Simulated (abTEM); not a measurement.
# Intensity of 100 against tilt in KMnF₃

KMnF₃ (space group Pm3̄m, No. 221); a = 4.243 Å. A beam of 300 keV electrons is tilted in steps through the Bragg condition of 100 (1.0 on the axis, a tilt of 2.32 mrad), in a multislice simulation (abTEM) with the atoms at rest. It is also turned 55 mrad off the zone axis [001], so that at the Bragg condition 65 % or more of the intensity stays in the row of reflections through the direct beam and 100.

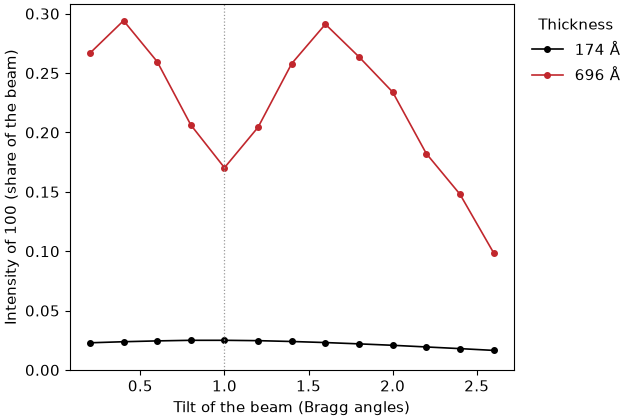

Behind 174 Å the curve is a single broad hump of 2.5 %. Behind 696 Å the highest value shown is 29 %, at 0.4 and 1.6 Bragg angles. The potential includes the change by bonding. With free atoms alone the curve for 696 Å would differ by up to 23 % of its highest value; such differences let electron diffraction measure bonding. The run says nothing on whether this crystal structure is the stable one.

Cost of the run (abTEM, rocking curves, KMnF3): 16 s of wall time on 1 thread of Intel Xeon Platinum 8488C (Sapphire Rapids), shared host.
